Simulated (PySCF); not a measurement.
# C7H6: runs on many settings, part 2 of 2

PySCF 2.14.0. Atoms count from 0. The steps go on from the part before.

### Step 5. Spin-spin couplings: BP86/pcseg-1 in methanol

Job settings and geometry (Å):

```
{"job": {"kind": "j", "xc": "BP86", "basis": "pcseg-1", "solvent": "methanol", "scf": {"level_shift": 0.3}}, "charge": 0, "multiplicity": 1}
C      2.671331     0.466405     0.066078
C      1.489961     0.383668     0.233749
C      0.048181     0.252515     0.404341
C     -0.236643    -0.907248     1.240166
C     -0.469315    -1.880134     1.895827
C     -0.606494     0.075788    -0.944549
C     -1.510508     0.901118    -1.433755
H      3.707544     0.554136    -0.070302
H     -0.338963     1.154340     0.897091
H     -0.678961    -2.722489     2.484401
H     -0.276793    -0.792683    -1.498639
H     -1.956503     0.745093    -2.401480
H     -1.847226     1.769978    -0.890656
```

With the program's defaults for keys left out, this is: BP86/pcseg-1 indirect spin-spin coupling, non-relativistic, IEF-PCM methanol.

Standard output:

```text
final grid: 110688 points
cycle   1  E = -270.0699792230  dE =  8.186e-01  |g| = 4.156e-01  |ddm| = 4.245e+00
cycle   2  E = -270.0971150714  dE = -2.714e-02  |g| = 3.205e-01  |ddm| = 7.455e-01
cycle   3  E = -270.1196207139  dE = -2.251e-02  |g| = 7.114e-02  |ddm| = 2.930e-01
cycle   4  E = -270.1208751353  dE = -1.254e-03  |g| = 2.417e-02  |ddm| = 8.568e-02
cycle   5  E = -270.1210101933  dE = -1.351e-04  |g| = 7.112e-03  |ddm| = 3.555e-02
cycle   6  E = -270.1210256322  dE = -1.544e-05  |g| = 1.224e-03  |ddm| = 1.038e-02
cycle   7  E = -270.1210262330  dE = -6.008e-07  |g| = 7.597e-04  |ddm| = 3.077e-03
cycle   8  E = -270.1210264134  dE = -1.804e-07  |g| = 2.731e-04  |ddm| = 1.324e-03
cycle   9  E = -270.1210264420  dE = -2.852e-08  |g| = 6.423e-05  |ddm| = 6.009e-04
cycle  10  E = -270.1210264456  dE = -3.680e-09  |g| = 2.737e-05  |ddm| = 2.162e-04
cycle  11  E = -270.1210264465  dE = -8.426e-10  |g| = 1.425e-05  |ddm| = 8.773e-05
level shift removed, Fock matrix diagonalised once more
converged SCF energy = -270.1210264465

Indirect spin-spin couplings (Hz)
  i      j    bonds     total        FC       PSO       DSO        SD
  0 C    1 C    1    179.303   174.957     4.240     0.107         -
  0 C    2 C    2     10.882    11.187    -0.183    -0.123         -
  0 C    3 C    3      3.248     3.250     0.047    -0.049         -
  0 C    4 C    4      0.512     0.574    -0.003    -0.059         -
  0 C    5 C    3      2.305     2.368    -0.015    -0.048         -
  0 C    6 C    4      0.404     0.491    -0.027    -0.060         -
  0 C    7 H    1    226.246   227.084    -1.342     0.504         -
  0 C    8 H    3      3.847     3.727     0.544    -0.424         -
  0 C    9 H    5     -0.234    -0.122     0.114    -0.225         -
  0 C   10 H    4     -0.184    -0.117     0.061    -0.128         -
  1 C    2 C    1     79.023    80.115    -1.364     0.272         -
  1 C    3 C    2     -7.676    -7.626    -0.112     0.063         -
  1 C    4 C    3      3.247     3.249     0.048    -0.049         -
  1 C    5 C    2     -5.155    -5.061    -0.151     0.057         -
  1 C    6 C    3      4.385     4.319     0.106    -0.040         -
  1 C    7 H    2     36.706    33.424     4.484    -1.201         -
  1 C    8 H    2    -10.314   -10.298     0.000    -0.016         -
  1 C    9 H    4     -1.997    -1.901     0.150    -0.246         -
  1 C   10 H    3      2.198     2.093     0.003     0.103         -
  1 C   11 H    4     -1.324    -1.266     0.186    -0.244         -
  1 C   12 H    4     -1.370    -1.363     0.098    -0.105         -
  2 C    3 C    1     78.988    80.080    -1.364     0.272         -
  2 C    4 C    2     10.881    11.187    -0.183    -0.123         -
  2 C    5 C    1     48.828    49.257    -0.689     0.259         -
  2 C    6 C    2      2.182     2.517    -0.312    -0.023         -
  2 C    7 H    3      2.336     2.455     0.334    -0.453         -
  2 C    8 H    1    149.766   148.351     0.308     1.108         -
  2 C    9 H    3      2.336     2.455     0.334    -0.453         -
  2 C   10 H    2      4.896     4.961     0.055    -0.120         -
  2 C   11 H    3     10.676    10.873     0.233    -0.430         -
  2 C   12 H    3      6.834     6.861    -0.105     0.078         -
  3 C    4 C    1    179.322   174.976     4.240     0.107         -
  3 C    5 C    2     -5.176    -5.082    -0.151     0.057         -
  3 C    6 C    3      4.389     4.324     0.106    -0.040         -
  3 C    7 H    4     -1.998    -1.903     0.150    -0.246         -
  3 C    8 H    2    -10.320   -10.304     0.000    -0.016         -
  3 C    9 H    2     36.706    33.423     4.484    -1.202         -
  3 C   10 H    3      2.180     2.075     0.004     0.101         -
  3 C   11 H    4     -1.333    -1.275     0.187    -0.244         -
  3 C   12 H    4     -1.374    -1.367     0.098    -0.104         -
  4 C    5 C    3      2.300     2.364    -0.015    -0.048         -
  4 C    6 C    4      0.404     0.491    -0.027    -0.060         -
  4 C    7 H    5     -0.234    -0.123     0.114    -0.225         -
  4 C    8 H    3      3.848     3.728     0.544    -0.423         -
  4 C    9 H    1    226.224   227.062    -1.342     0.504         -
  4 C   10 H    4     -0.184    -0.117     0.062    -0.129         -
  5 C    6 C    1     83.987    93.179    -9.339     0.148         -
  5 C    7 H    4     -1.531    -1.418     0.128    -0.242         -
  5 C    8 H    2     -5.205    -5.054    -0.069    -0.082         -
  5 C    9 H    4     -1.530    -1.416     0.128    -0.242         -
  5 C   10 H    1    156.885   156.198    -0.218     0.905         -
  5 C   11 H    2      1.417     3.225    -1.279    -0.529         -
  5 C   12 H    2     -2.543    -0.653    -1.377    -0.513         -
  6 C    8 H    3      4.401     4.640    -0.288     0.049         -
  6 C   10 H    2      0.030     1.718    -1.140    -0.549         -
  6 C   11 H    1    155.707   155.083     0.036     0.587         -
  6 C   12 H    1    151.480   150.823     0.030     0.627         -
  7 H    8 H    4     -2.754    -2.203     0.981    -1.532         -
  7 H    9 H    6     -0.360    -0.017     0.458    -0.801         -
  7 H   10 H    5     -0.251     0.074     0.433    -0.758         -
  7 H   11 H    6     -0.385    -0.068     0.495    -0.812         -
  7 H   12 H    6     -0.311     0.008     0.494    -0.814         -
  8 H    9 H    4     -2.756    -2.205     0.981    -1.531         -
  8 H   10 H    3      6.047     6.946     1.899    -2.798         -
  8 H   11 H    4     -0.841    -0.233     1.012    -1.619         -
  9 H   10 H    5     -0.251     0.075     0.434    -0.759         -
  9 H   11 H    6     -0.385    -0.068     0.495    -0.813         -
  9 H   12 H    6     -0.311     0.009     0.493    -0.812         -
 10 H   11 H    3      6.746     7.231     0.198    -0.682         -
 10 H   12 H    3     10.679    12.279     1.681    -3.281         -
 11 H   12 H    2     -1.714    -0.877     2.669    -3.505         -
```

Wall time 6.8 s (1 thread of AMD EPYC 9R14, shared host); peak memory 0.64 GiB.

This basis has no tight s functions, so the Fermi-contact terms are rough.

A choice of the couplings up to four bonds, sorted by the number of bonds, with means over like pairs; isotopes 13C, 1H:

| pair | bonds | J (Hz) | Fermi contact (Hz) | dihedral (°) |
| --- | --- | --- | --- | --- |
| C0–H7 | 1 | 226.2 | 227.1 | – |
| C0–C1 | 1 | 179.3 | 175.0 | – |
| C5–H10 | 1 | 156.9 | 156.2 | – |
| C6–H11 | 1 | 155.7 | 155.1 | – |
| C6–H12 | 1 | 151.5 | 150.8 | – |
| C2–H8 | 1 | 149.8 | 148.4 | – |
| C5–C6 | 1 | 84.0 | 93.2 | – |
| C1–C2 | 1 | 79.0 | 80.1 | – |
| C2–C5 | 1 | 48.8 | 49.3 | – |
| C1–H7 | 2 | 36.7 | 33.4 | – |
| C0–C2 | 2 | 10.9 | 11.2 | – |
| C1–H8 | 2 | -10.3 | -10.3 | – |
| C1–C3 | 2 | -7.7 | -7.6 | – |
| C5–H8 | 2 | -5.2 | -5.1 | – |
| C1–C5 | 2 | -5.2 | -5.1 | – |
| C2–H10 | 2 | 4.9 | 5.0 | – |
| C5–H12 | 2 | -2.5 | -0.7 | – |
| C2–C6 | 2 | 2.2 | 2.5 | – |
| H10–H12 | 3 | 10.7 | 12.3 | 180 |
| C2–H11 | 3 | 10.7 | 10.9 | 180 |
| C2–H12 | 3 | 6.8 | 6.9 | 0 |
| H10–H11 | 3 | 6.7 | 7.2 | 0 |
| H8–H10 | 3 | 6.0 | 6.9 | 180 |
| C6–H8 | 3 | 4.4 | 4.6 | 0 |
| C1–C6 | 3 | 4.4 | 4.3 | -120 |
| C0–H8 | 3 | 3.8 | 3.7 | – |
| C0–C3 | 3 | 3.2 | 3.2 | – |
| H7–H8 | 4 | -2.8 | -2.2 | – |
| C1–H9 | 4 | -2.0 | -1.9 | – |
| C5–H7 | 4 | -1.5 | -1.4 | – |
| C1–H12 | 4 | -1.4 | -1.4 | – |
| C1–H11 | 4 | -1.3 | -1.3 | – |

The spin-dipole term was not solved, so all couplings lack that part.

Joined with the shifts from before (BLYP/pcSseg-1, unscaled), the couplings predict the line list below for 400 MHz.

¹H NMR δ 5.93 (m, 1H), 5.16 (m, 1H), 5.15 (m, 1H), 3.90 (dt, J = 6.0, 2.8 Hz, 1H), 1.53 (d, J = 2.8 Hz, 2H). The letters are first-order; like nuclei with unlike couplings give more lines.

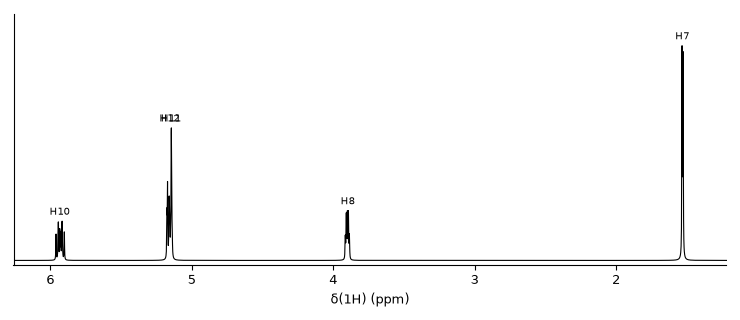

Simulated proton spectrum at 400 MHz, by exact diagonalisation of each spin system; lines 1.2 Hz wide, exchangeable protons uncoupled.

### Step 6. NMR shieldings: BLYP/cc-pCVDZ

Same as in step 5 but for these lines:

```diff
@@ -1,2 +1,2 @@
-{"job": {"kind": "j", "xc": "BP86", "basis": "pcseg-1", "solvent": "methanol", "scf": {"level_shift": 0.3}}, "charge": 0, "multiplicity": 1}
+{"job": {"kind": "nmr", "xc": "BLYP", "basis": "cc-pCVDZ", "pop": true, "scf": {"guess": "1e", "max_cycle": 66}}, "charge": 0, "multiplicity": 1}
 C      2.671331     0.466405     0.066078
```

Method: BLYP/cc-pCVDZ.

Standard output:

```text
KeyError: 'Element h (Z=1) not found in basis cc-pCVDZ version 0'
```

It took 0.01 s on 1 thread of AMD EPYC 9R14, shared host.

Why it failed: The basis cc-pCVDZ has no functions for an element of the molecule, so the input was refused before any integral. The remedy is to choose a basis that covers all elements.

### Step 7. Results

This closing draws on all 2 parts.

| quantity | value |
| --- | --- |
| lowest singlet (B97-D/def2-SVPD) | 5.52 eV (225 nm), f = 0.006 |
| brightest single state of those computed | state 19, 7.41 eV, f = 0.219 |
| lowest triplet | 4.52 eV |
| ¹³C shifts against TMS (BLYP/pcSseg-1, means over atoms taken as alike) | 144.8, 120.0, 83.2, 72.6, 33.8 ppm |
| ¹H shifts against TMS (BLYP/pcSseg-1, means over atoms taken as alike) | 5.93, 5.16, 5.15, 3.90, 1.53 ppm |
| largest coupling of the table (BP86/pcseg-1) | ¹J(C,H) C0–H7, 226.2 Hz (mean over like pairs) |
| property runs in this session | 5, of which 1 failed and 1 gave unsound results |

In words: Single values in the summary come from the first sound run of each kind (BLYP/pcSseg-1; B97-D/def2-SVPD; BP86/pcseg-1), which need not be the best level. The first singlet state (HOMO→LUMO 0.55, HOMO−2→LUMO 0.44) lies at 5.52 eV and is weak; of the 25 states computed, the strongest absorption comes from state 19 at 7.41 eV. The lowest triplet lies 1.00 eV below the lowest singlet. At B97-D/def2-SVPD, states above −ε(HOMO) (6.48 eV) lie where TDDFT describes them poorly and they hang on the basis; the brightest is among them. The most deshielded carbon is C5 (alkene CH), at 144.8 ppm: as expected for a trigonal carbon in a double bond. The most deshielded hydrogen is H10 (hydrogen on an alkene CH), at 5.93 ppm: attached to an sp2 carbon and in the plane of the double bond. At BLYP/pcSseg-1: The widest tensor belongs to C1, C3: span 302 ppm, with a paramagnetic part of -168 ppm. Of the pairs tabulated at BP86/pcseg-1, C0–H7 (mean over like pairs) couples most strongly (226.2 Hz; Fermi contact 227.1 Hz). Couplings across rotatable bonds belong to this one conformer; where others are populated, the observed values are averages. Couplings from bases without tight functions are rough.
